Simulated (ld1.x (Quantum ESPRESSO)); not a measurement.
**Pseudopotential generation for chromium: PAW, PBE**

Task: generate the file, and judge it by its errors in other configurations, its logarithmic derivatives, its ghosts and its cutoff.

The numbers are computed with ld1.x (Quantum ESPRESSO) 7.5 (PBE, scalar-relativistic, spin-unpolarised reference atom).

## (1) The atom and the settings

Typed settings, in words:

```
element                 : chromium (Cr, Z = 24)
type                    : PAW
frozen core             : [Ne] 3s2
valence charge          : 12
reference configuration : 3p6 3d5 4s1 4p0
partial waves           : 4s (bound): rcut 2.20, rcutus 2.60 bohr; 4s channel at 0.15 Ry: rcut 2.20, rcutus 2.60 bohr; 3p (bound): rcut 1.40, rcutus 1.55 bohr; 4p (bound, empty): rcut 1.40, rcutus 1.55 bohr; 3d (bound): rcut 0.90, rcutus 1.10 bohr; 3d channel at 0.75 Ry: rcut 0.90, rcutus 1.10 bohr
local potential         : all-electron potential smoothed inside 1.10 bohr (lloc = -1)
core correction         : Bessel-smoothed model core inside 0.65 bohr
augmentation charge     : PSQ, inside the norm-conserving radii
```

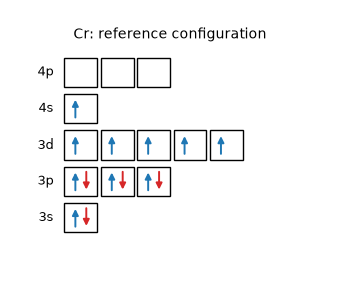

The outer shells as boxes. The arrows follow Hund's rule for the drawing; the calculation itself is spin-unpolarised.

## (2) The generation run

Cr.in

```
 &input
   title='Cr', zed=24., rel=1, dft='PBE', iswitch=3,
   config='[Ar] 3d5 4s1 4p0',
   nld=3, rlderiv=2.85, eminld=-5.0, emaxld=5.0, deld=0.02
 /
 &inputp
   pseudotype=3, lpaw=.true., tm=.true., lloc=-1, rcloc=1.10,
   nlcc=.true., new_core_ps=.true., rcore=0.65,
   which_augfun='PSQ', rmatch_augfun_nc=.true.,
   file_pseudopw='Cr.UPF', file_wfcaegen='ae.wfc', file_wfcncgen='nc.wfc', file_beta='beta', file_chi='chi', file_wfcusgen='us.wfc'
 /
6
4S  1  0   1.00   0.00  2.20  2.60  0.0
4S  1  0   0.00   0.15  2.20  2.60  0.0
3P  2  1   6.00   0.00  1.40  1.55  0.0
4P  3  1   0.00   0.00  1.40  1.55  0.0
3D  3  2   5.00   0.00  0.90  1.10  0.0
3D  3  2   0.00   0.75  0.90  1.10  0.0
 &test
   configts(1)='3p6 3d5 4s1 4p0'
 /
```

Run with:

```
$ ld1.x < Cr.in > Cr.out
```

What the program wrote to Cr.out (without the banner and most projector matrices):

```text
     Program LD1 v.7.5
     --------------------------- All-electron run ----------------------------

     Cr
     scalar relativistic calculation

     atomic number is 24.00
     dft =PBE   lsd =0 sic =0 latt =0  beta=0.20 tr2=1.0E-14
     Exchange-correlation= PBE
                           (   1   4   3   4   0   0   0)
     mesh =1183 r(mesh) =  99.18097 a.u. xmin = -7.00 dx = 0.01250
     1 Ry =  13.60569312 eV, c = 137.03599908

     n l     nl                  e(Ry)          e(Ha)          e(eV)
     1 0     1S 1( 2.00)      -432.2430      -216.1215     -5880.9659
     2 0     2S 1( 2.00)       -49.0343       -24.5172      -667.1462
     2 1     2P 1( 6.00)       -41.2106       -20.6053      -560.6988
     3 0     3S 1( 2.00)        -5.4382        -2.7191       -73.9910
     3 1     3P 1( 6.00)        -3.3400        -1.6700       -45.4429
     3 2     3D 1( 5.00)        -0.2141        -0.1070        -2.9129
     4 0     4S 1( 1.00)        -0.2945        -0.1473        -4.0069
     4 1     4P 1( 0.00)        -0.0727        -0.0363        -0.9885

     final scf error:  2.9E-15 reached in  30 iterations

     Etot =   -2101.058399 Ry,   -1050.529200 Ha,  -28586.355814 eV

     Ekin =    2122.324354 Ry,    1061.162177 Ha,   28875.693865 eV
     Encl =   -5013.937674 Ry,   -2506.968837 Ha,  -68218.097330 eV
     Eh   =     887.776586 Ry,     443.888293 Ha,   12078.815786 eV
     Exc  =     -97.221665 Ry,     -48.610832 Ha,   -1322.768135 eV

     normalization and overlap integrals

     s(1S/1S) =  1.000000  <r> =   0.0636  <r2> =    0.0054  r(max) =   0.0417
     s(2S/2S) =  1.000000  <r> =   0.2931  <r2> =    0.1015  r(max) =   0.2428
     s(2P/2P) =  1.000000  <r> =   0.2598  <r2> =    0.0831  r(max) =   0.1988
     s(3S/3S) =  1.000000  <r> =   0.9019  <r2> =    0.9400  r(max) =   0.7764
     s(3P/3P) =  1.000000  <r> =   0.9660  <r2> =    1.1034  r(max) =   0.7961
     s(3D/3D) =  1.000000  <r> =   1.5165  <r2> =    3.3298  r(max) =   0.8369
     s(4S/4S) =  1.000000  <r> =   3.4357  <r2> =   13.7956  r(max) =   2.7441
     s(4P/4P) =  1.000000  <r> =   5.2574  <r2> =   33.3166  r(max) =   3.9430

     ------------------------ End of All-electron run ------------------------

     --------------------- Generating PAW atomic setup --------------------

      Generating local potential from pseudized AE potential:
      Matching radius rcloc =   1.1000

      Local pseudo, rcloc= 1.102 Estimated cut-off energy=    20.44 Ry

      Computing core charge for nlcc:

       r > 0.65 : true rho core
      Core charge pseudized with two Bessel functions
      Integrated core pseudo-charge :   3.59
      Wfc-us  4S rcutus= 2.578  Estimated cut-off energy=     6.56 Ry
      Wfc-us  4S rcutus= 2.578  Estimated cut-off energy=     7.23 Ry
      Wfc-us  3P rcutus= 1.564  Estimated cut-off energy=    34.32 Ry
      Wfc-us  4P rcutus= 1.564  Estimated cut-off energy=    63.67 Ry
      Wfc-us  3D rcutus= 1.102  Estimated cut-off energy=    92.72 Ry
      Wfc-us  3D rcutus= 1.102  Estimated cut-off energy=    96.03 Ry

     Required augmentation: PSQ   radius:    2.600000

     Q pseudized with Bessel functions
     Expected ecutrho=     559.2427 due to l1=  2   l2=  2

     Estimated PAW energy = -197.784876 Ryd

     The PAW screened D coefficients
     0.64046     0.66526     0.00000     0.00000     0.00000     0.00000
     0.66526     0.69187     0.00000     0.00000     0.00000     0.00000
     0.00000     0.00000    -0.58915     0.38543     0.00000     0.00000
     0.00000     0.00000     0.38543     0.07702     0.00000     0.00000
     0.00000     0.00000     0.00000     0.00000    -1.08132    -0.84237
     0.00000     0.00000     0.00000     0.00000    -0.84237    -0.65099

     The PAW descreened D coefficients (US)
     0.53230     0.49020     0.00000     0.00000     0.00000     0.00000
     0.49020     0.44807     0.00000     0.00000     0.00000     0.00000
     0.00000     0.00000     7.68284     0.14104     0.00000     0.00000
     0.00000     0.00000     0.14104    -0.41303     0.00000     0.00000
     0.00000     0.00000     0.00000     0.00000     6.57091     0.48435
     0.00000     0.00000     0.00000     0.00000     0.48435     0.85438

     ------------------- End of pseudopotential generation -------------------

     [... the all-electron block is printed once more ...]


     Computing logarithmic derivative in   2.86686
     Computing logarithmic derivative in   2.86686
     Computing the partial wave expansion
     R is outside the sphere for l=    0 j= 0.00
     R is outside the sphere for l=    0 j= 0.00
     R is outside the sphere for l=    1 j= 0.00
     R is outside the sphere for l=    1 j= 0.00
     R is outside the sphere for l=    2 j= 0.00
     R is outside the sphere for l=    2 j= 0.00

     ---------------------- Testing the pseudopotential ----------------------

     Cr
     scalar relativistic calculation

     atomic number is 24.00   valence charge is 12.00
     dft = SLA  PW   PBX  PBC   lsd =0 sic =0 latt =0  beta=0.20 tr2=1.0E-14
     mesh =1183 r(mesh) =  99.18097 xmin = -7.00 dx = 0.01250

     n l     nl             e AE (Ry)        e PS (Ry)    De AE-PS (Ry)
     2 1     3P   1( 6.00)       -3.33999       -3.34002        0.00003
     3 2     3D   1( 5.00)       -0.21409       -0.21411        0.00002
     1 0     4S   1( 1.00)       -0.29450       -0.29452        0.00002
     3 1     4P   1( 0.00)       -0.07265       -0.07267        0.00002

     eps = 2.7E-15  iter = 14

     Etot =   -2101.058399 Ry,   -1050.529200 Ha,  -28586.355814 eV
     Etotps =  -197.784853 Ry,     -98.892427 Ha,   -2691.000015 eV

     Ekin =     157.145821 Ry,      78.572910 Ha,    2138.077813 eV
     Encl =    -360.756353 Ry,    -180.378176 Ha,   -4908.340227 eV
     Ehrt =     103.047314 Ry,      51.523657 Ha,    1402.030137 eV
     Ecxc =     -97.221636 Ry,     -48.610818 Ha,   -1322.767738 eV
     (Ecc =      -5.895967 Ry,      -2.947983 Ha,     -80.218712 eV)

     ---------------------- End of pseudopotential test ----------------------
```

Run time: 1.8 s. Hardware: 1 thread of Neoverse-V2, shared host. This counts the later configuration tests of the new file too.

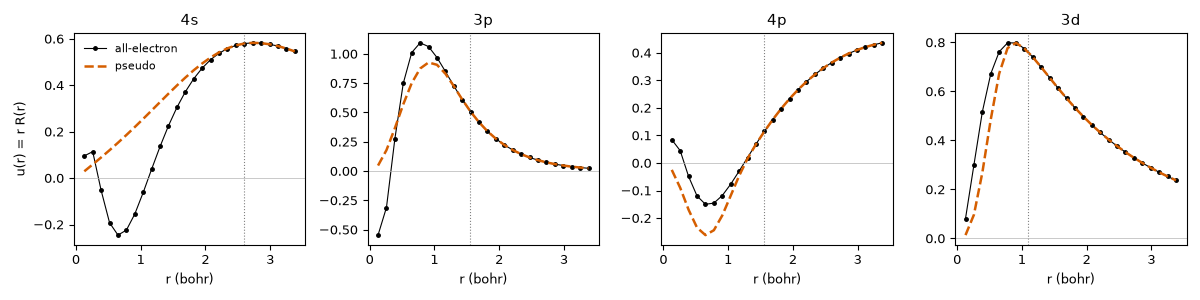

Bound waves of the atom and their pseudo partners (4s, 3p, 4p, 3d), with the matching radii dotted. The curves join 26 sampled radii, too few to resolve the innermost nodes.

## (3) Transferability test

Cr.test.in

```
 &input
   title='Cr', zed=24., rel=1, dft='PBE', iswitch=2,
   config='[Ar] 3d5 4s1 4p0'
 /
 &test
   file_pseudo='Cr.UPF', nconf=8,
   configts(1)='3p6 3d5 4s1 4p0',
   configts(2)='3p6 3d5 4s0 4p0',
   configts(3)='3p6 3d4 4s0 4p0',
   configts(4)='3p6 3d3 4s0 4p0',
   configts(5)='3p6 3d4 4s2 4p0',
   configts(6)='3p5 3d5 4s1 4p0',
   configts(7)='3p6 3d4 4s1 4p0',
   configts(8)='3p6 3d5 4s0.5 4p0'
 /
```

Run with:

```
$ ld1.x < Cr.test.in > Cr.test.out
```

Cr.test.out, the pseudopotential blocks:

```text
     ---------------------- Testing the pseudopotential ----------------------

     Cr
     scalar relativistic calculation

     atomic number is 24.00   valence charge is 12.00
     dft =SLA  PW   PBX  PBC   lsd =0 sic =0 latt =0  beta=0.20 tr2=1.0E-14
     mesh =1183 r(mesh) =  99.18097 xmin = -7.00 dx = 0.01250

     n l     nl             e AE (Ry)        e PS (Ry)    De AE-PS (Ry)
     2 1     3P   1( 6.00)       -3.33999       -3.34002        0.00003
     3 2     3D   1( 5.00)       -0.21409       -0.21411        0.00002
     1 0     4S   1( 1.00)       -0.29450       -0.29452        0.00002
     3 1     4P   1( 0.00)       -0.07265       -0.07267        0.00002

     eps = 2.7E-15  iter = 14

     Etot =   -2101.058399 Ry,   -1050.529200 Ha,  -28586.355814 eV
     Etotps =  -197.784853 Ry,     -98.892427 Ha,   -2691.000015 eV

     Ekin =     157.145821 Ry,      78.572910 Ha,    2138.077813 eV
     Encl =    -360.756353 Ry,    -180.378176 Ha,   -4908.340227 eV
     Ehrt =     103.047314 Ry,      51.523657 Ha,    1402.030138 eV
     Ecxc =     -97.221636 Ry,     -48.610818 Ha,   -1322.767738 eV
     (Ecc =      -5.895967 Ry,      -2.947983 Ha,     -80.218712 eV)

     ---------------------- End of pseudopotential test ----------------------

     ---------------------- Testing the pseudopotential ----------------------

     Cr
     [...]
     n l     nl             e AE (Ry)        e PS (Ry)    De AE-PS (Ry)
     2 1     3P   1( 6.00)       -3.85684       -3.85688        0.00004
     3 2     3D   1( 5.00)       -0.72577       -0.72643        0.00066
     1 0     4S   1( 0.00)       -0.73147       -0.73136       -0.00011
     3 1     4P   1( 0.00)       -0.44104       -0.44097       -0.00007

     eps = 9.1E-15  iter = 30

     Etot =   -2100.551196 Ry,   -1050.275598 Ha,  -28579.454958 eV
     Etotps =  -197.277592 Ry,     -98.638796 Ha,   -2684.098380 eV
     dEtot_ae =       0.507204 Ry
     dEtot_ps =       0.507261 Ry,   Delta E=      -0.000057 Ry

     [...]
     ---------------------- End of pseudopotential test ----------------------

     ---------------------- Testing the pseudopotential ----------------------

     Cr
     [...]
     n l     nl             e AE (Ry)        e PS (Ry)    De AE-PS (Ry)
     2 1     3P   1( 6.00)       -4.88474       -4.88518        0.00043
     3 2     3D   1( 4.00)       -1.67988       -1.67966       -0.00023
     1 0     4S   1( 0.00)       -1.37009       -1.36996       -0.00013
     3 1     4P   1( 0.00)       -0.98872       -0.98940        0.00068

     eps = 7.4E-15  iter = 23

     Etot =   -2099.371357 Ry,   -1049.685678 Ha,  -28563.402430 eV
     Etotps =  -196.098020 Ry,     -98.049010 Ha,   -2668.049487 eV
     dEtot_ae =       1.687043 Ry
     dEtot_ps =       1.686833 Ry,   Delta E=       0.000210 Ry

     [...]
     ---------------------- End of pseudopotential test ----------------------

     ---------------------- Testing the pseudopotential ----------------------

     Cr
     [...]
     n l     nl             e AE (Ry)        e PS (Ry)    De AE-PS (Ry)
     2 1     3P   1( 6.00)       -6.15492       -6.16223        0.00730  !
     3 2     3D   1( 3.00)       -2.87533       -2.88142        0.00609  !
     1 0     4S   1( 0.00)       -2.13084       -2.12932       -0.00151
     3 1     4P   1( 0.00)       -1.66504       -1.66904        0.00400

     eps = 5.9E-16  iter = 22

     Etot =   -2097.111372 Ry,   -1048.555686 Ha,  -28532.653769 eV
     Etotps =  -193.835815 Ry,     -96.917908 Ha,   -2637.270620 eV
     dEtot_ae =       3.947027 Ry
     dEtot_ps =       3.949038 Ry,   Delta E=      -0.002010 Ry

     [...]
     ---------------------- End of pseudopotential test ----------------------

     ---------------------- Testing the pseudopotential ----------------------

     Cr
     [...]
     n l     nl             e AE (Ry)        e PS (Ry)    De AE-PS (Ry)
     2 1     3P   1( 6.00)       -3.62119       -3.62304        0.00185
     3 2     3D   1( 4.00)       -0.44061       -0.44158        0.00096
     1 0     4S   1( 2.00)       -0.36103       -0.36074       -0.00028
     3 1     4P   1( 0.00)       -0.10368       -0.10377        0.00009

     eps = 6.2E-15  iter = 21

     Etot =   -2101.065740 Ry,   -1050.532870 Ha,  -28586.455691 eV
     Etotps =  -197.791997 Ry,     -98.895998 Ha,   -2691.097209 eV
     dEtot_ae =      -0.007341 Ry
     dEtot_ps =      -0.007144 Ry,   Delta E=      -0.000197 Ry

     [...]
     ---------------------- End of pseudopotential test ----------------------

     ---------------------- Testing the pseudopotential ----------------------

     Cr
     [...]
     n l     nl             e AE (Ry)        e PS (Ry)    De AE-PS (Ry)
     2 1     3P   1( 5.00)       -4.29397       -4.29681        0.00284
     3 2     3D   1( 5.00)       -1.08328       -1.08423        0.00096
     1 0     4S   1( 1.00)       -0.84954       -0.84912       -0.00043
     3 1     4P   1( 0.00)       -0.52202       -0.52243        0.00042

     eps = 3.9E-15  iter = 20

     Etot =   -2097.272263 Ry,   -1048.636131 Ha,  -28534.842803 eV
     Etotps =  -193.996384 Ry,     -96.998192 Ha,   -2639.455273 eV
     dEtot_ae =       3.786136 Ry
     dEtot_ps =       3.788469 Ry,   Delta E=      -0.002332 Ry

     [...]
     ---------------------- End of pseudopotential test ----------------------

     ---------------------- Testing the pseudopotential ----------------------

     Cr
     [...]
     n l     nl             e AE (Ry)        e PS (Ry)    De AE-PS (Ry)
     2 1     3P   1( 6.00)       -4.20377       -4.20499        0.00122
     3 2     3D   1( 4.00)       -1.01463       -1.01510        0.00046
     1 0     4S   1( 1.00)       -0.83821       -0.83791       -0.00030
     3 1     4P   1( 0.00)       -0.51648       -0.51668        0.00020

     eps = 7.4E-15  iter = 19

     Etot =   -2100.471365 Ry,   -1050.235683 Ha,  -28578.368807 eV
     Etotps =  -197.197878 Ry,     -98.598939 Ha,   -2683.013807 eV
     dEtot_ae =       0.587034 Ry
     dEtot_ps =       0.586975 Ry,   Delta E=       0.000059 Ry

     [...]
     ---------------------- End of pseudopotential test ----------------------

     ---------------------- Testing the pseudopotential ----------------------

     Cr
     [...]
     n l     nl             e AE (Ry)        e PS (Ry)    De AE-PS (Ry)
     2 1     3P   1( 6.00)       -3.58319       -3.58309       -0.00010
     3 2     3D   1( 5.00)       -0.45608       -0.45622        0.00014
     1 0     4S   1( 0.50)       -0.50443       -0.50444        0.00000
     3 1     4P   1( 0.00)       -0.24687       -0.24686       -0.00001

     eps = 5.8E-15  iter = 22

     Etot =   -2100.859459 Ry,   -1050.429729 Ha,  -28583.649091 eV
     Etotps =  -197.585882 Ry,     -98.792941 Ha,   -2688.292875 eV
     dEtot_ae =       0.198940 Ry
     dEtot_ps =       0.198971 Ry,   Delta E=      -0.000031 Ry

     [...]
     ---------------------- End of pseudopotential test ----------------------
```

Excitation and ionisation energies from 3p6 3d5 4s1 4p0, with the error of the potential.

```csv
valence configuration,charge,ΔE all-electron (eV),error AE − PS (meV)
3p6 3d5 4s0 4p0,+1,6.901,-0.8
3p6 3d4 4s0 4p0,+2,22.953,+2.9
3p6 3d3 4s0 4p0,+3,53.702,-27
3p6 3d4 4s2 4p0,0,-0.100,-2.7
3p5 3d5 4s1 4p0,+1,51.513,-32
3p6 3d4 4s1 4p0,+1,7.987,+0.8
3p6 3d5 4s0.5 4p0,+0.5,2.707,-0.4
```

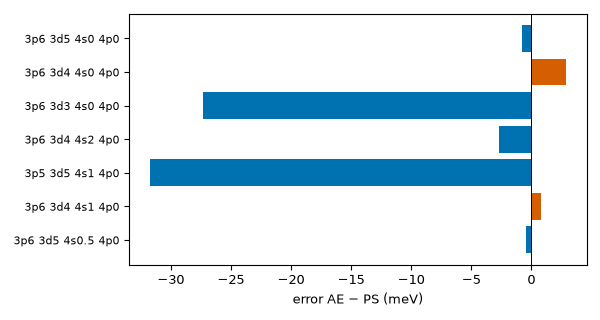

Error of the potential in each test configuration.

## (4) Logarithmic derivatives

Taken from the files of the generation run. The phase is arctan(r·u′/u) with u = r·R, unwrapped, with energies in Ry. A pole is an energy at which the radial function vanishes at the test radius. The pseudo phase is shifted by a multiple of π to meet the all-electron one at the reference energy. Levels narrower than the energy grid can be missing from the poles. Left out: p, where the overlap operator is not positive , so their phases aren't trusted. The last column is the largest difference on the grid between −1 and +1 Ry.

| channel | radius (bohr) | reference (Ry) | poles AE | poles PS | window around the reference with phases within 0.05 rad (Ry) | largest difference near zero (rad) |
| --- | --- | --- | --- | --- | --- | --- |
| s | 2.87 | -0.29 | 1.35 | 1.34 | below 3.4 | 0.000 |
| d | 2.87 | -0.21 | -0.06, 3.67 | -0.06, 3.67 | the whole range | 0.000 |

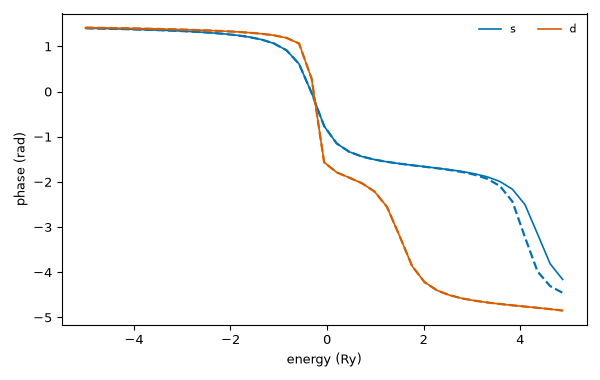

Phases by channel: all-electron solid, pseudo dashed.

## (5) Plane-wave convergence, by spherical Bessel functions

A separate test, outside the generator: the pseudo-atom's Hamiltonian at the reference potential is diagonalised in spherical Bessel functions j_l(qr) that vanish at 20 bohr, with q² up to the cutoff.

No cutoffs are read. The overlap operator is not positive in p (lowest eigenvalue -0.724), so the test is not defined there. Ghost test: ghost state, bound below the all-electron valence or empty levels of the same l: s at -335.4 eV (p not tested).

## (6) What came out

| quantity | value |
| --- | --- |
| cutoffs | not determined |
| bound ghosts | s at -335.39 eV |
| largest test error (AE − PS) | -32 meV, for 3p5 3d5 4s1 4p0 |
| largest phase difference near zero energy, channels read | 0.000 rad |
| lowest eigenvalue of the overlap (Bessel basis) | -0.724 (p) |
| density cutoff estimated by the generator | 559 Ry |

**Reading.** It has a bound ghost (s), a state that the atom doesn't have, and that rules the file out. The overlap operator is not positive definite in p, so a plane-wave run would break down once the basis is large enough. The worst unpolarised test, 3p5 3d5 4s1 4p0, is off by 32 meV on 51.5 eV; by total energies transferability rates as fair. That test lies far up in energy; among those under 40 eV, nearer to bonding, the largest error is 2.9 meV. No cutoffs are read. Near zero energy the phases of the channels with partial waves that could be evaluated agree within 0.001 rad.
